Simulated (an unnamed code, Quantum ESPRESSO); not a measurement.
# 2H-MoSe2, 1 layer: the energy at a withheld member of a series

**Set-up.** Quantum ESPRESSO 7.5, PBE, GBRV ultrasoft. Cell and atoms are first relaxed; each strained cell is then held and the atoms relax in it. A periodic run with 15 Å of vacuum in the starting cell gives the vacuum levels, and bands follow along a path. The series steps biaxial strain. Energies count from the lowest.

| biaxial strain | energy (eV) |
| --- | --- |
| -4 % | 0.1398 |
| -3 % | 0.0770 |
| -2 % | 0.0336 |
| -1 % | 0.0083 |
| 0 % | 0.0000 |
| 1 % | 0.0076 |
| 2 % | 0.0304 |
| 3 % | 0.0674 |

**Question.** What is the energy at 4 %?

By hand: The rows at 2 % and 3 % give a slope of (0.0674 − (0.0304))/(3 − (2)) = 0.037, so a straight line gives 0.1044 eV. A parabola through these and the row at 1 % gives 0.1186 eV.

**Check.** 0.1178 eV. The line misses by −0.0134 and the parabola by +0.0008 eV. The parabola does better.

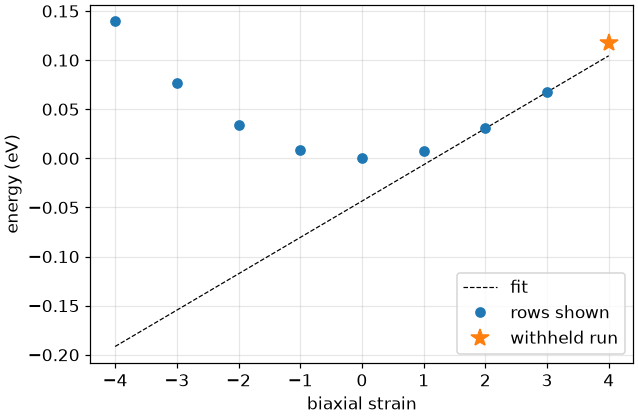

The rows shown, the fit and the withheld run.

Caveats: Semilocal gaps are too small; the 1×1 cell can't ripple over many cells under compression as a free sheet would. No spin-orbit coupling.

Measured cost of this study's runs, whether or not they are used above (PBE, MoSe2, 3 atoms), all on 4 MPI ranks of Arm Neoverse V1, shared host:

| program | run | k-mesh | cutoff | runs | wall time |
| --- | --- | --- | --- | --- | --- |
| Quantum ESPRESSO's pw.x | relaxation of atoms | 12×12×1 | 50 Ry | 9 | 23 to 83 s each |
| Quantum ESPRESSO's pw.x | SCF | 12×12×1 | 40 Ry | 9 | 12 to 15 s each |
| Quantum ESPRESSO's pp.x | post-processing | – | – | 9 | 0.93 to 0.99 s each |
| Quantum ESPRESSO's pw.x | bands at fixed density | – | 40 Ry | 9 | 21 to 30 s each |

Each time is that of one step. Some steps read the files of earlier runs, which need not all be listed here.
